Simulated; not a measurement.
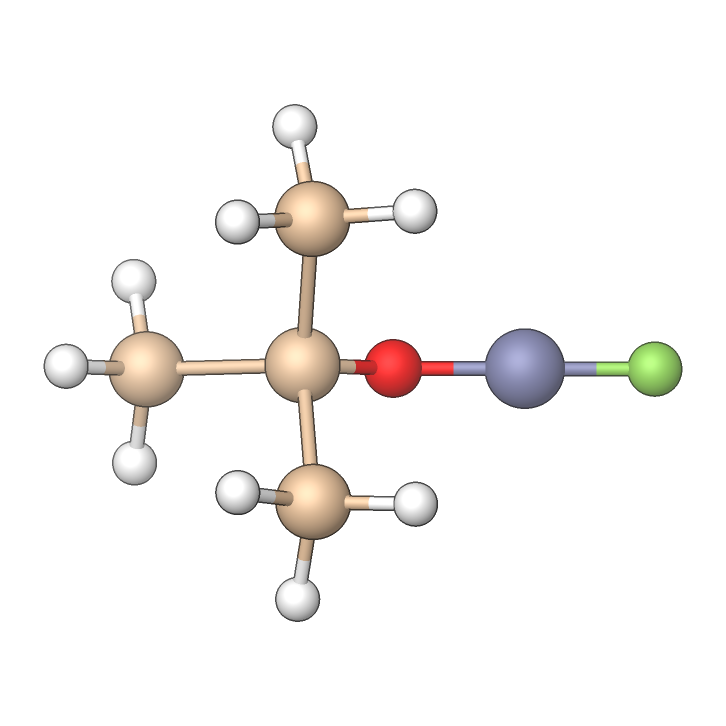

Source: calculation with the program.

Ball-and-stick drawing of a structure. Colours: zinc blue, oxygen red, silicon light orange, fluorine green, hydrogen white.

Description:

It has 16 atoms: 1 fluorine, 9 hydrogen, 1 oxygen, 4 silicon and 1 zinc (FH9OSi4Zn). The point group is Cs. Coordination: 1 Zn linear; 1 O bent; 4 Si tetrahedral.

The PBE0-D4/def2-TZVP relaxation behind this (16 atoms in its input) needed 29 s of wall time on one NVIDIA H100 GPU, with 4 threads of AMD EPYC 7R13. The host and GPU were shared, and the program was a development build.
